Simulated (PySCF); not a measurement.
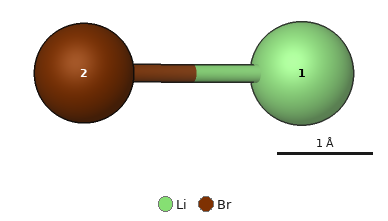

Fig. 1: The structure as given in the input (ball-and-stick view, seen at a tilt; atoms are numbered from 1 in the order of the input). Sticks mark near contacts. Bond lengths as drawn: Br–Li 2.61 Å.

**Single-point calculation of LiBr**

The run: single-point calculation of LiBr, SMILES [Li][Br]. Method and program: FCI/STO-3G, RHF (PySCF 2.14.0).

A bond length was changed on purpose from its optimised value.

Input (calc.py):
```python
from pyscf import gto, scf, mcscf

molecule = gto.M(
    atom='''
Li    -2.419413     0.757438    -1.261088
Br     1.775776    -0.638538     0.907258
''',
    basis='sto-3g',
    verbose=3,
    spin=0,
    max_memory=1860,
    unit='bohr',
)

calc0 = scf.RHF(molecule)
calc0.conv_tol = 1e-10
calc0.kernel()
if not calc0.converged:
    calc0 = calc0.newton().run(calc0.mo_coeff, calc0.mo_occ)

cas = mcscf.CASCI(calc0, calc0.mo_coeff.shape[-1] - 9, (molecule.nelec[0] - 9, molecule.nelec[1] - 9))  # full CI above the frozen core
cas.fix_spin_(ss=0.0)
cas.kernel()
e_tot = cas.e_tot
print('Final energy', e_tot)
```

Run as:
```bash
OMP_NUM_THREADS=1 python calc.py
```

Log:
```
converged SCF energy = -2552.04284996782
CASCI E = -2552.06666019647  E(CI) = -167.784706736990  S^2 = 0.0000000
Final energy -2552.066660196471
```

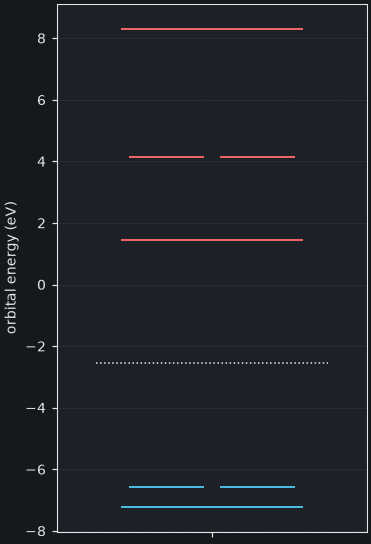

Fig. 2: Orbital energies near the frontier (SCF reference); the dotted line parts filled from empty levels, and levels within 0.02 eV of each other stand side by side. Highest filled −6.58 eV, lowest empty 1.46 eV, 8.04 eV apart.

Results in brief:

| quantity | value |
| --- | --- |
| outcome | converged |
| total energy | −2552.066660 hartree |
| SCF energy | −2552.042850 hartree |
| correlation energy | −0.023810 hartree |
| basis functions | 23 |
| HOMO of the SCF reference | −6.58 eV |
| LUMO of the SCF reference | 1.46 eV |
| hardware | 1 thread of Arm Neoverse V2, 24 GiB of memory available, shared host |
| wall time | 27 s |
| peak memory | 0.32 GiB |
